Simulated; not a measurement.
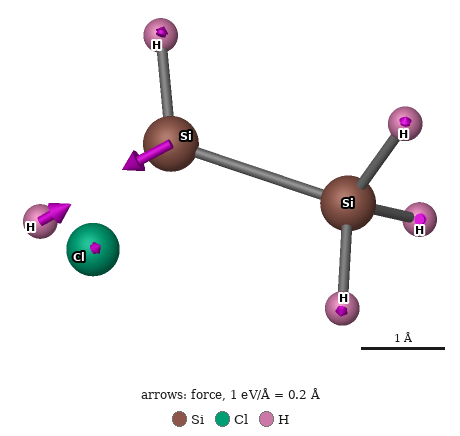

Starting geometry of Si$_{2}$H$_{5}$Cl with the computed forces as purple arrows. A ball-and-stick model, seen at a tilt.

The reaction that was planned forms Cl2–H3 and breaks Si1–Cl2, Si1–H3 (atoms numbered from 1 in input order).

Level of theory: RKS PBE0-D4/def2-SVP. Set-up: held fixed: the distance between atoms 2 (Cl) and 3 (H), the distance between atoms 1 (Si) and 2 (Cl), the distance between atoms 1 (Si) and 3 (H), counting from 1; force threshold 0.04 eV/Å; at most 150 steps.

Is this structure relaxed? If not, where do the atoms go?

It isn't relaxed: the largest force vector, on a Si atom, is 3.47 eV/Å. The final displacements have little in common with the starting forces (cosine between the two patterns 0.12). The atom that moves furthest after the best rigid fit is the Cl atom (0.37 Å). By element the largest moves are Cl 0.37 Å, H 0.26 Å, Si 0.18 Å. Among the contacts that change: Si–Si 2.296 → 2.344 Å, H–Si 1.464 → 1.494 Å. Among the angles between lasting bonds that change: Si–Si–H 117.1° → 109.4°, H–Si–Si 115.8° → 111.5°, H–Si–H 106.4° → 109.7°. Over 5 geometry steps the energy falls by 13.3 kJ/mol. Largest force component left free by the constraints: 0.52 eV/Å at the start, 0.026 eV/Å at the end. The run took 4.6 s on 2 threads of AMD EPYC 9R45 96-Core, with other jobs on the host.
